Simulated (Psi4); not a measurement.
Excited-state calculation of SiH2Cl2

The run: excited-state calculation of SiH2Cl2. Method and program: TDDFT (CAM-B3LYP)/aug-cc-pVDZ, RKS (Psi4 1.11).

The geometry comes from this level: PBE0-D4/def2-TZVP.

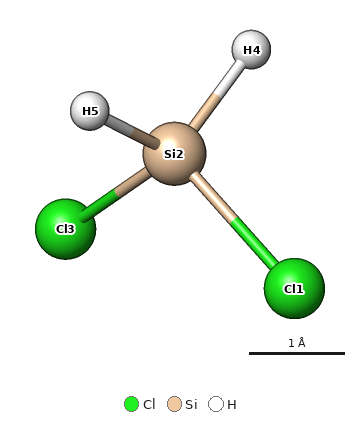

**Figure 1.** The structure (ball-and-stick view, seen at a tilt; atoms are numbered from 1 in the order of the input). Bond lengths as drawn: Cl–Si 2.04 Å and H–Si 1.48 Å.

### Input (calc.dat)
```python
memory 1600 mb

molecule mol {
  0 1
  Cl    -1.95794524    -0.74341826     3.04113625
  Si     0.25851453    -0.13549336    -0.05461309
  Cl    -1.51026912     2.26162423    -2.50199739
  H      0.66518360    -2.57418493    -1.34397322
  H      2.63900253     1.05182156     0.78121278
  units au
  symmetry c1
}

set basis aug-cc-pVDZ
set reference rks
set puream true
set scf_type df
set dft_radial_points 99
set dft_spherical_points 590
set df_basis_scf cc-pvdz-jkfit
set save_jk true

from psi4.driver.procrouting.response.scf_response import tdscf_excitations
E, wfn = energy("cam-b3lyp", return_wfn=True)
states = tdscf_excitations(wfn, states=4, tda=False)
print_variables()
```

Run on 1 thread of Intel Xeon @ 2.50GHz (Skylake/Cascade Lake), 16 GiB of memory available, shared host.

Launch command:
```bash
psi4 -n 1 calc.dat calc.out
```

### Log
```
Psi4 1.11 release

   => Loading Basis Set <=

    Name: AUG-CC-PVDZ
    Role: ORBITAL
    Keyword: BASIS

         ---------------------------------------------------------
                                   SCF
                              RKS Reference
                        1 Threads,   1525 MiB Core
         ---------------------------------------------------------

  ==> Geometry <==

    Molecular point group: c1
    Full point group: C1

    Geometry (in Bohr), charge = 0, multiplicity = 1:

       Center              X                  Y                   Z               Mass
    ------------   -----------------  -----------------  -----------------  -----------------
         CL          -0.850002869154    -1.221401072381     2.873439365973    34.968852682000
         SI           1.366456900846    -0.613476172381    -0.222309974027    27.976926534650
         CL          -0.402326749154     1.783641417619    -2.669694274027    34.968852682000
         H            1.773125970846    -3.052167742381    -1.511670104027     1.007825032230
         H            3.746944900846     0.573838747619     0.613515895973     1.007825032230

  Running in c1 symmetry.

  Rotational constants: A =      0.47199  B =      0.08485  C =      0.07384 [cm^-1]
  Rotational constants: A =  14149.76772  B =   2543.71561  C =   2213.57312 [MHz]
  Nuclear repulsion =  191.963421061022530

  Charge       = 0
  Multiplicity = 1
  Electrons    = 50
  Nalpha       = 25
  Nbeta        = 25

  ==> Algorithm <==

  SCF Algorithm Type is DF.
  DIIS enabled.
  MOM disabled.
  Fractional occupation disabled.
  Guess Type is SAD.
  Energy threshold   = 1.00e-06
  Density threshold  = 1.00e-06
  Integral threshold = 1.00e-12

  ==> Primary Basis <==

  Basis Set: AUG-CC-PVDZ
    Blend: AUG-CC-PVDZ
    Number of shells: 43
    Number of basis functions: 99
    Number of Cartesian functions: 105
    Spherical Harmonics?: true
    Max angular momentum: 2

  ==> DFT Potential <==

   => LibXC <=

    Version 7.1.2

   => Composite Functional: CAM-B3LYP <=

    CAM-B3LYP Hyb-GGA Exchange-Correlation Functional

    Deriv               =              1
    GGA                 =           TRUE
    Meta                =          FALSE

    Exchange Hybrid     =           TRUE
    MP2 Hybrid          =          FALSE

   => Exchange Functionals <=

    0.3500         Becke 88 [omega = 0.3300]
    0.4600   Short-range recipe for B88 functional - erf [omega = 0.3300]

   => Exact (HF) Exchange <=

    0.4600            HF,LR [omega = 0.3300]
    0.1900               HF

   => Correlation Functionals <=

    0.1900   Vosko, Wilk & Nusair (VWN5)
    0.8100   Lee, Yang & Parr

   => LibXC Density Thresholds  <==

    XC_HYB_GGA_XC_CAM_B3LYP:  1.00E-14

   => Molecular Quadrature <=

    Radial Scheme          =       TREUTLER
    Pruning Scheme         =           NONE
    Nuclear Scheme         =       TREUTLER

    Blocking Scheme        =         OCTREE
    BS radius alpha        =              1
    Pruning alpha          =              1
    Radial Points          =             99
    Spherical Points       =            590
    Total Points           =         282726
    Total Blocks           =           2146
    Max Points             =            256
    Max Functions          =             99
    Weights Tolerance      =       1.00E-15

   => Loading Basis Set <=

    Name: CC-PVDZ-JKFIT
    Role: JKFIT
    Keyword: DF_BASIS_SCF

  ==> Integral Setup <==

  DFHelper Memory: AOs need 0.086 GiB; user supplied 0.359 GiB.
  SCF_SUBTYPE=INCORE selected. In-core MEM_DF algorithm will be used.
  Using in-core AOs.

  ==> MemDFJK: Density-Fitted J/K Matrices <==

    J tasked:                   Yes
    K tasked:                   Yes
    wK tasked:                  Yes
    Omega:                3.300E-01
    Memory [MiB]:               367
    Algorithm:                 Core
    Schwarz Cutoff:           1E-12
    Mask sparsity (%):       0.0000
    Fitting Condition:        1E-10

   => Auxiliary Basis Set <=

  Basis Set: CC-PVDZ-JKFIT
    Blend: CC-PVDZ-JKFIT
    Number of shells: 126
    Number of basis functions: 382
    Number of Cartesian functions: 440
    Spherical Harmonics?: true
    Max angular momentum: 3

  Cached 100.0% of DFT collocation blocks in 0.759 [GiB].

  Minimum eigenvalue in the overlap matrix is 5.7566237474E-04.
  Reciprocal condition number of the overlap matrix is 7.7834839048E-05.
    Using symmetric orthogonalization.

  ==> Pre-Iterations <==

  SCF Guess: Superposition of Atomic Densities via on-the-fly atomic UHF (no occupation information).

   -------------------------
    Irrep   Nso     Nmo
   -------------------------
     A         99      99
   -------------------------
    Total      99      99
   -------------------------

  ==> Iterations <==

                           Total Energy        Delta E     RMS |[F,P]|

   @DF-RKS iter SAD: -1211.04538532222523   -1.21105e+03   0.00000e+00
   @DF-RKS iter   1: -1211.19992515951185   -1.54540e-01   2.12435e-03 ADIIS/DIIS
   @DF-RKS iter   2: -1211.21757373979108   -1.76486e-02   1.21395e-03 ADIIS/DIIS
   @DF-RKS iter   3: -1211.22477011078558   -7.19637e-03   1.56345e-04 ADIIS/DIIS
   @DF-RKS iter   4: -1211.22491945975321   -1.49349e-04   5.79299e-05 DIIS
   @DF-RKS iter   5: -1211.22494226415961   -2.28044e-05   1.22328e-05 DIIS
   @DF-RKS iter   6: -1211.22494336774912   -1.10359e-06   1.85411e-06 DIIS
   @DF-RKS iter   7: -1211.22494339259515   -2.48460e-08   5.35063e-07 DIIS
  Energy and wave function converged.

  ==> Post-Iterations <==

   Electrons on quadrature grid:
      Ntotal   =   50.0000003649 ; deviation = 3.649e-07

    Orbital Energies [Eh]
    ---------------------

    Doubly Occupied:

       1A   -101.626321     2A   -101.626316     3A    -66.306671
       4A     -9.546685     5A     -9.546675     6A     -7.307711
       7A     -7.307705     8A     -7.301625     9A     -7.301618
      10A     -7.301333    11A     -7.301326    12A     -5.446187
      13A     -3.807512    14A     -3.805460    15A     -3.802663
      16A     -0.943685    17A     -0.916732    18A     -0.634485
      19A     -0.486148    20A     -0.485108    21A     -0.484113
      22A     -0.412413    23A     -0.409655    24A     -0.397184
      25A     -0.384995

    Virtual:

      26A      0.014667    27A      0.016730    28A      0.017910
      29A      0.039595    30A      0.064373    31A      0.065222
      32A      0.066985    33A      0.076951    34A      0.095350
      35A      0.104175    36A      0.112390    37A      0.114391
      38A      0.124035    39A      0.154674    40A      0.155723
      41A      0.169404    42A      0.171739    43A      0.199663
      44A      0.212254    45A      0.240159    46A      0.251752
      47A      0.263166    48A      0.277791    49A      0.295518
      50A      0.322076    51A      0.363633    52A      0.365419
      53A      0.392150    54A      0.395815    55A      0.433653
      56A      0.436060    57A      0.462497    58A      0.477035
      59A      0.480449    60A      0.487728    61A      0.489055
      62A      0.523599    63A      0.526038    64A      0.554253
      65A      0.598967    66A      0.620228    67A      0.649869
      68A      0.668712    69A      0.693368    70A      0.715657
      71A      0.807695    72A      0.814305    73A      0.824201
      74A      0.856905    75A      0.897970    76A      0.940174
      77A      0.947336    78A      0.973902    79A      1.006337
      80A      1.103155    81A      1.151051    82A      1.237471
      83A      1.242573    84A      1.252783    85A      1.272221
      86A      1.280765    87A      1.302240    88A      1.322540
      89A      1.331882    90A      1.335922    91A      1.370329
      92A      1.557141    93A      1.573249    94A      1.653815
      95A      1.753885    96A      1.789072    97A      1.864995
      98A      1.992053    99A      2.108782

    Final Occupation by Irrep:
              A
    DOCC [    25 ]
    NA   [    25 ]
    NB   [    25 ]

  @DF-RKS Final Energy: -1211.22494339259515

   => Energetics <=

    Nuclear Repulsion Energy =            191.9634210610225296
    One-Electron Energy =               -2055.2694100198768865
    Two-Electron Energy =                 711.8255607839317918
    DFT Exchange-Correlation Energy =     -59.7445152176725145
    Empirical Dispersion Energy =           0.0000000000000000
    VV10 Nonlocal Energy =                  0.0000000000000000
    Total Energy =                      -1211.2249433925949234

Computation Completed

Properties will be evaluated at   0.000000,   0.000000,   0.000000 [a0]

Properties computed using the SCF density matrix

 Multipole Moments:

 ------------------------------------------------------------------------------------
     Multipole            Electronic (a.u.)      Nuclear  (a.u.)        Total (a.u.)
 ------------------------------------------------------------------------------------

 L = 1.  Multiply by 2.5417464519 to convert [e a0] to [Debye]
 Dipole X            :         -2.8805797            3.3608640            0.4802843
 Dipole Y            :          1.2933541           -1.5089095           -0.2155554
 Dipole Z            :          0.4686059           -0.5468273           -0.0782214
 Magnitude           :                                                    0.5322177

 ------------------------------------------------------------------------------------

	total time  =         12 seconds =       0.20 minutes

******************************************************************************************
**********                               WARNING                                **********
**********       The names of excited state variables changed between 1.5       **********
**********     and 1.6. For a quick solution, remove the symmetry specifier     **********
**********   from the variable name. For full details, see 'Notes on Psivars'   **********
**********                        in the documentation.                         **********
******************************************************************************************

         ---------------------------------------------------------
                         TDSCF excitation energies
         ---------------------------------------------------------

  ==> Options <==

     Residual threshold  : 1.0000e-04
     Initial guess       : denominators
     Reference           : RHF
     Solver type         : RPA (Hamiltonian)

  ==> Requested Excitations <==

      4 singlet states with A symmetry

  ==> Seeking the lowest 4 singlet states with A symmetry

                        Generalized Hamiltonian Solver

  ==> Options <==

    Max number of iterations        = 60
    Eigenvector tolerance           = 1.0000e-04
    Max number of expansion vectors = 800

  => Iterations <=
                              Max[D[value]]     Max[|R|]   # vectors
  HamiltonianSolver iter   1:   3.09919e-01  1.12230e-01     16
  HamiltonianSolver iter   2:   1.50888e-02  5.19449e-02     24
  HamiltonianSolver iter   3:   2.28141e-03  2.86669e-02     32
  HamiltonianSolver iter   4:   3.42485e-04  8.19829e-03     40
  HamiltonianSolver iter   5:   1.81655e-05  3.07791e-03     48
  HamiltonianSolver iter   6:   1.45686e-06  7.93374e-04     56
  HamiltonianSolver iter   7:   2.31980e-07  2.50359e-04     64
  HamiltonianSolver iter   8:   6.69254e-08  9.38617e-05     70      Converged

******************************************************************************************
**********                               WARNING                                **********
**********  Length-gauge rotatory strengths are **NOT** gauge-origin invariant  **********
******************************************************************************************

                                    Excitation Energy         Total Energy        Oscillator Strength             Rotatory Strength
     #   Sym: GS->ES (Trans)        au              eV              au          au (length)    au (velocity)    au (length)    au (velocity)
    ---- -------------------- --------------- --------------- --------------- --------------- --------------- --------------- ---------------
     1        A->A (1 A)       0.27654         7.52499        -1210.94841      0.0192          0.0175         -0.0000         -0.0000
     2        A->A (1 A)       0.28255         7.68846        -1210.94240      0.0000          0.0000          0.0000          0.0000
     3        A->A (1 A)       0.29398         7.99958        -1210.93096      0.0329          0.0336          0.0000          0.0000
     4        A->A (1 A)       0.29939         8.14683        -1210.92555      0.0084          0.0092         -0.0000         -0.0000

Contributing excitations and de-excitations
Only contributions with abs(coeff) > 1.00e-01 will be printed:

Excited State    1 (1 A):   0.27654 au   164.76 nm f = 0.0192
  Sums of squares: Xssq =  1.000504e+00; Yssq =  5.035481e-04; Xssq - Yssq =  1.000000e+00
     25a  ->  26a    -0.724881 (52.545%)
     25a  ->  27a    -0.533125 (28.422%)
     25a  ->  31a    -0.145764 ( 2.125%)
     25a  ->  32a     0.359901 (12.953%)
     25a  ->  38a    -0.106242 ( 1.129%)

Excited State    2 (1 A):   0.28255 au   161.26 nm f = 0.0000
  Sums of squares: Xssq =  1.000593e+00; Yssq =  5.927815e-04; Xssq - Yssq =  1.000000e+00
     23a  ->  26a     0.134656 ( 1.813%)
     23a  ->  27a     0.165674 ( 2.745%)
     25a  ->  28a     0.888567 (78.955%)
     25a  ->  33a     0.357361 (12.771%)

Excited State    3 (1 A):   0.29398 au   154.99 nm f = 0.0329
  Sums of squares: Xssq =  1.000924e+00; Yssq =  9.239242e-04; Xssq - Yssq =  1.000000e+00
     22a  ->  28a     0.374378 (14.016%)
     22a  ->  33a     0.142769 ( 2.038%)
     22a  ->  34a    -0.101265 ( 1.025%)
     24a  ->  26a     0.659358 (43.475%)
     24a  ->  27a     0.489559 (23.967%)
     24a  ->  32a    -0.353243 (12.478%)

Excited State    4 (1 A):   0.29939 au   152.19 nm f = 0.0084
  Sums of squares: Xssq =  1.000362e+00; Yssq =  3.616741e-04; Xssq - Yssq =  1.000000e+00
     23a  ->  28a     0.167053 ( 2.791%)
     25a  ->  26a    -0.557271 (31.055%)
     25a  ->  27a     0.762636 (58.161%)
     25a  ->  35a     0.206738 ( 4.274%)

******************************************************************************************
**********                               WARNING                                **********
**********       The names of excited state variables changed between 1.5       **********
**********     and 1.6. For a quick solution, remove the symmetry specifier     **********
**********   from the variable name. For full details, see 'Notes on Psivars'   **********
**********                        in the documentation.                         **********
******************************************************************************************

  Variable Map:
  ----------------------------------------------------------------------------
  "CURRENT ENERGY"              =>   -1211.224943392595
  "CURRENT REFERENCE ENERGY"    =>   -1211.224943392595
  "DD SOLVATION ENERGY"         =>       0.000000000000
  "DFT FUNCTIONAL TOTAL ENERGY" =>   -1211.224943392595
  "DFT TOTAL ENERGY"            =>   -1211.224943392595
  "DFT VV10 ENERGY"             =>       0.000000000000
  "DFT XC ENERGY"               =>     -59.744515217673
  "GRID ELECTRONS ALPHA"        =>      25.000000182463
  "GRID ELECTRONS BETA"         =>      25.000000182463
  "GRID ELECTRONS TOTAL"        =>      50.000000364927
  "NUCLEAR REPULSION ENERGY"    =>     191.963421061023
  "ONE-ELECTRON ENERGY"         =>   -2055.269410019877
  "PCM POLARIZATION ENERGY"     =>       0.000000000000
  "PE ENERGY"                   =>       0.000000000000
  "SCF ITERATION ENERGY"        =>   -1211.224943392595
  "SCF ITERATIONS"              =>       7.000000000000
  "SCF TOTAL ENERGY"            =>   -1211.224943392595
  "TWO-ELECTRON ENERGY"         =>     711.825560783932
  "XC GRID RADIAL POINTS"       =>      99.000000000000
  "XC GRID SPHERICAL POINTS"    =>     590.000000000000
  "XC GRID TOTAL POINTS"        =>  282726.000000000000

  Array Variable Map:
  ----------------------------------------------------------------------------
  "CURRENT DIPOLE"              =>       0.480284280869 ... -0.078221372933 1 by 3
  "SCF DIPOLE"                  =>       0.480284280869 ... -0.078221372933 1 by 3
  "SCF TOTAL ENERGIES"          =>   -1211.045385322225 ... -1211.224943392595 1 by 8

    Psi4 run time: 0:01:09.92
```

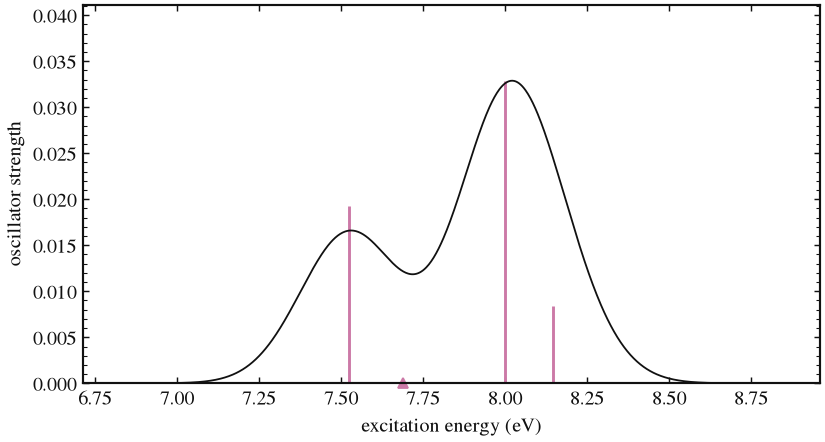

**Figure 2.** Computed excitations as sticks (degenerate states added up, dark ones marked on the axis), with a Gaussian envelope of 0.35 eV full width at half maximum, scaled to the tallest. Of the 4 states the lowest lies at 7.52 eV (f = 0.019); the strongest line is at 8.00 eV, or 155 nm (f = 0.033).

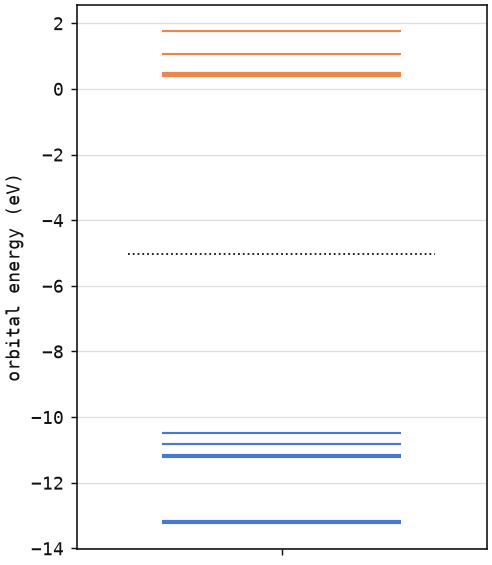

**Figure 3.** Orbital energies near the frontier; the dotted line parts filled from empty levels, and levels within 0.02 eV of each other stand side by side. Highest filled −10.48 eV, lowest empty 0.40 eV, 10.88 eV apart.

### Results in brief

| quantity | value |
| --- | --- |
| outcome | converged |
| total energy | −1211.224943 hartree |
| basis functions | 99 |
| HOMO | −10.48 eV |
| LUMO | 0.40 eV |
| dipole moment | 1.35 D |
| lowest excitation | 7.52 eV |
| wall time | 72 s |
| peak memory | 1.1 GiB |
